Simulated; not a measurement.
**Abstraction of Cl: GeH(CH3)Cl2 + Si(CH3)(SiH3)Cl → GeH(CH3)Cl + Si(CH3)(SiH3)Cl2**

Species: GeH(CH3)Cl2, singlet; Si(CH3)(SiH3)Cl, doublet; GeH(CH3)Cl, doublet; Si(CH3)(SiH3)Cl2, singlet. A radical takes Cl: the energy is the difference in strength between the Ge–Cl bond broken and the Si–Cl bond made.

Shapes, held fixed at every level: PBE0-D4/def2-TZVP. Programs: an electronic-structure code. The zero-point and thermal change to 298 K, harmonic and unscaled (PBE0-D4/def2-TZVP), is -1.0 kJ/mol.

```csv
level,kind,ΔH(298 K) (kJ/mol),less CCSD(T)/def2-TZVPP
r2SCAN-D4/def2-TZVPP,meta-GGA,-41.1,-2.4
r2SCAN0-D4/def2-TZVPP,global hybrid,-41.2,-2.5
wB97M-V/def2-TZVPP,range-separated hybrid,-53.0,-14.3
wB97X-V/def2-TZVPP,range-separated hybrid,-43.4,-4.7
B2PLYP/def2-TZVPP,double hybrid,-42.4,-3.7
CCSD(T)/def2-SVP,coupled cluster or CI,-35.8,+2.9
CCSD/def2-SVP,coupled cluster or CI,-35.5,+3.2
CCSD(T)/def2-TZVPP,coupled cluster or CI,-38.7,0.0
```

The highest level, CCSD(T)/def2-TZVPP, gives ΔH(298 K) = -38.7 kJ/mol; the levels span -53.0 to -35.5. The column of differences is taken from that level and isn't an error. No measured value is set beside it here. Open shells run unrestricted. Relativity is left out for Ge. Outer-core shells of Ge are correlated, in sets that cover them unevenly.

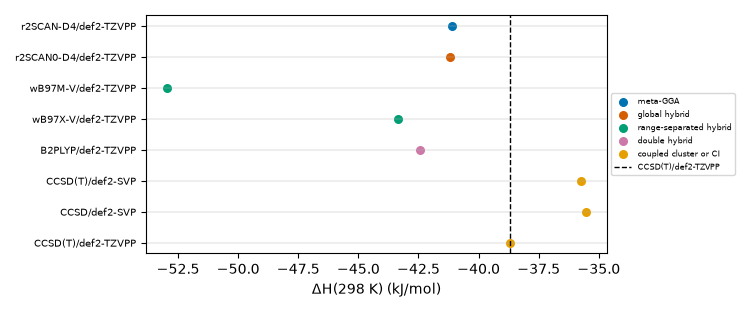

The values of the table, level by level.

Cost: 32 timed runs behind this (inputs of 7 to 11 atoms) needed 1.4 s to 19 min of wall time each (median 7.8 s), on 4 threads of AMD EPYC 9R45 or Arm Neoverse V2 (where recorded). Of these: CCSD(T)/def2-SVP single point (4 runs), 1.4 to 8 s each; CCSD(T)/def2-TZVPP single point (4 runs), 30 s to 19 min each. The times give a sense of scale, and aren't a controlled comparison. Some hosts were shared, and the program was a development build.
